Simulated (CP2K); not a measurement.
**PM6 run of CH5ClNOSi (SMILES CO[Si](N)Cl)**

What is the vertical ionisation energy of CH5ClNOSi at PM6? 

The results are computed with CP2K 2026.2.

4 further runs of the same task are left out: 4 set aside as unsound or not needed.

## 1. The structure to begin with

CH5ClNOSi has 10 atoms, charge 0, and is taken as a doublet. As SMILES, `CO[Si](N)Cl`. The shape is that of a GFN2-xTB optimisation. This is one conformer, not always the lowest.

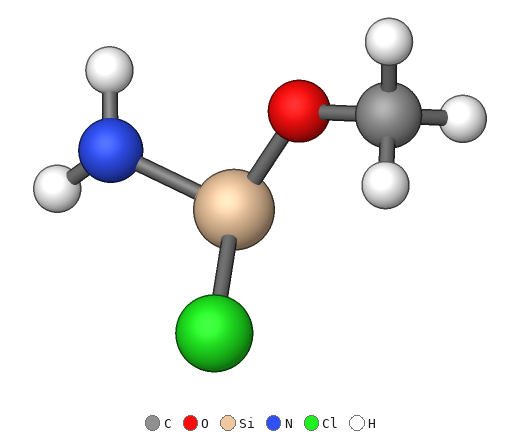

The structure, seen from a chosen angle (carbon grey, oxygen red, silicon light orange, nitrogen blue, chlorine green, hydrogen white).

## 2. A single-point energy at PM6

Input file molecule.inp:

```
&global
  project_name molecule
  run_type ENERGY
  print_level MEDIUM
&end global

&force_eval
  method QUICKSTEP
  &dft
    charge 0
    multiplicity 2
    spin_polarized T
    &qs
      method PM6
      eps_default 1.0E-10
      &se
        &coulomb
          cutoff [angstrom] 50
          rc_range [angstrom] 0
        &end coulomb
        &exchange
          cutoff [angstrom] 50
          rc_range [angstrom] 0
        &end exchange
      &end se
    &end qs
    &poisson
      periodic NONE
      poisson_solver ANALYTIC
    &end poisson
    &scf
      scf_guess ATOMIC
      eps_scf 1.0E-07
      max_scf 40
      &ot ON
        minimizer CG
        preconditioner FULL_ALL
      &end ot
      &outer_scf
        eps_scf 1.0E-07
        max_scf 8
      &end outer_scf
    &end scf
    &print
      &moments
        periodic F
        reference COM
        max_moment 1
      &end moments
      &mo_cubes
        nlumo 1
        nhomo -1
        write_cube F
      &end mo_cubes
      &hirshfeld OFF
      &end hirshfeld
    &end print
  &end dft
  &subsys
    &cell
      abc [angstrom] 20.3 19.9 20.4
      periodic NONE
    &end cell
    &coord
      C     -1.272320     0.159970     1.265750
      O     -0.472010    -0.386500     0.265180
      Si     0.244550     0.351100    -0.999720
      N      1.512480    -0.758430    -1.365280
      Cl     1.061950     2.126790    -0.392380
      H     -2.310610     0.223840     0.928720
      H     -1.218480    -0.499420     2.133410
      H     -0.930560     1.158280     1.549850
      H      1.352830    -1.733460    -1.166630
      H      2.032170    -0.642170    -2.218890
    &end coord
    &topology
      &center_coordinates
      &end center_coordinates
    &end topology
  &end subsys
&end force_eval
```

Launch:

```console
$ OMP_NUM_THREADS=1 cp2k.psmp -i molecule.inp -o molecule.out
```

Log, cut to the lines that bear on the results:

```text
CP2K| version string:                                       CP2K version 2026.2
[...]
 GLOBAL| Method name                                                        CP2K
[...]
 GLOBAL| Run type                                                         ENERGY
[...]
                             - Atoms:                                         10
[...]
                             - Spherical basis functions:                     35
[...]
 Number of electrons:                                                         16
[...]
     1 OT CG       0.15E+00    0.0     0.15264248       -30.4512874621 -3.05E+01
[...]
    12 OT CG       0.87E+00    0.0     0.00000004       -36.3961489732 -9.31E-12
  *** SCF run converged in    12 steps ***
  Core-core repulsion energy [eV]:                           2075.15835005015470
  Core Hamiltonian energy [eV]:                             -1611.61015020493073
  Two-electron integral energy [eV]:                        -2907.87556091312217
  Electronic energy [eV]:                                   -3065.54793066149159
  Total energy [eV]:                                         -990.38958061133712
  Atomic reference energy [eV]:                               987.00017512568752
  Heat of formation [kcal/mol]:                               -78.16155351624705
[...]
 SE_DIPOLE| Moment [Debye]          1.29642852       1.26653790       0.38347497
 SE_DIPOLE| Derivative [a.u.]       0.00000000       0.00000000       0.00000000
 *** WARNING in qs_scf_post_se.F:140 :: Printing of MO cube files not ***
 *** implemented for Semi-Empirical method.                           ***
 ENERGY| Total FORCE_EVAL ( QS ) energy [hartree]            -36.396148973243534
[...]
```

Wall time 1.4 s (1 thread of Arm Neoverse V1, shared host).

## 3. The singlet cation, same level

Input file qs.inp:

```
&GLOBAL
 PROJECT qs
 RUN_TYPE ENERGY
 PRINT_LEVEL MEDIUM
&END GLOBAL

&FORCE_EVAL
 METHOD QS
 &DFT
  CHARGE 1
  &QS
   METHOD PM6
   EPS_DEFAULT 1.0E-10
   &SE
    &COULOMB
     CUTOFF [angstrom] 50
     RC_RANGE [angstrom] 0
    &END COULOMB
    &EXCHANGE
     CUTOFF [angstrom] 50
     RC_RANGE [angstrom] 0
    &END EXCHANGE
   &END SE
  &END QS
  &POISSON
   PERIODIC NONE
   POISSON_SOLVER ANALYTIC
  &END POISSON
  &SCF
   SCF_GUESS ATOMIC
   EPS_SCF 1.0E-07
   MAX_SCF 80
   ADDED_MOS 2
   &DIAGONALIZATION
    ALGORITHM STANDARD
   &END DIAGONALIZATION
   &MIXING
    METHOD DIRECT_P_MIXING
    ALPHA 0.4
   &END MIXING
  &END SCF
  &PRINT
   &MOMENTS
    PERIODIC F
    REFERENCE COM
    MAX_MOMENT 1
   &END MOMENTS
   &MO ON
    ENERGIES T
    OCCUPATION_NUMBERS T
    NDIGITS 6
    &EACH
     QS_SCF 0
    &END EACH
    ADD_LAST NUMERIC
   &END MO
   &HIRSHFELD OFF
   &END HIRSHFELD
  &END PRINT
 &END DFT
 &SUBSYS
  &CELL
   ABC 20.3 19.9 20.4
   PERIODIC NONE
  &END CELL
  &COORD
   C     -1.272320     0.159970     1.265750
   O     -0.472010    -0.386500     0.265180
   Si     0.244550     0.351100    -0.999720
   N      1.512480    -0.758430    -1.365280
   Cl     1.061950     2.126790    -0.392380
   H     -2.310610     0.223840     0.928720
   H     -1.218480    -0.499420     2.133410
   H     -0.930560     1.158280     1.549850
   H      1.352830    -1.733460    -1.166630
   H      2.032170    -0.642170    -2.218890
  &END COORD
  &TOPOLOGY
   &CENTER_COORDINATES
   &END CENTER_COORDINATES
  &END TOPOLOGY
 &END SUBSYS
&END FORCE_EVAL
```

Launch:

```console
$ OMP_NUM_THREADS=1 cp2k.psmp qs.inp > qs.out
```

Log, cut to the lines that bear on the results:

```text
CP2K| version string:                                       CP2K version 2026.2
[...]
 GLOBAL| Method name                                                        CP2K
[...]
 GLOBAL| Run type                                                         ENERGY
[...]
                             - Atoms:                                         10
[...]
                             - Spherical basis functions:                     35
[...]
 Number of electrons:                                                         30
[...]
     1 P_Mix/Diag. 0.40E+00    0.0     0.77351928       -29.8674019866 -2.99E+01
[...]
    19 DIIS/Diag.  0.43E-07    0.0     0.00000009       -36.1364836251 -7.11E-13
  *** SCF run converged in    19 steps ***
  Core-core repulsion energy [eV]:                           2075.15835005015470
  Core Hamiltonian energy [eV]:                             -1582.81741283146380
  Two-electron integral energy [eV]:                        -2951.32932873562686
  Electronic energy [eV]:                                   -3058.48207719927723
  Total energy [eV]:                                         -983.32372714912242
  Atomic reference energy [eV]:                               987.00017512568752
  Heat of formation [kcal/mol]:                                84.78091113224392
[...]
 SE_DIPOLE| Moment [Debye]          2.61856861       1.79960118       3.81119132
 SE_DIPOLE| Derivative [a.u.]       0.00000000       0.00000000       0.00000000
 ENERGY| Total FORCE_EVAL ( QS ) energy [hartree]            -36.136483625113428
[...]
```

Wall time 0.28 s (1 thread of Arm Neoverse V1, shared host).

## 4. Outcome

At PM6:

```
                                          quantity           value
                   doublet CH5ClNOSi: total energy    -36.39615 Eh
                  doublet CH5ClNOSi: dipole moment          1.85 D
              doublet CH5ClNOSi: heat of formation  -78.2 kcal/mol
                      singlet cation: total energy    -36.13648 Eh
                       singlet cation: HOMO energy       -15.24 eV
                       singlet cation: LUMO energy        -6.90 eV
                     singlet cation: HOMO–LUMO gap         8.34 eV
                 singlet cation: heat of formation   84.8 kcal/mol
vertical ionisation energy (to the singlet cation)        7.066 eV
```

What this shows: The vertical ionisation energy comes to 7.07 eV (682 kJ/mol). Only the singlet of the ionised species was computed; a triplet could lie lower.
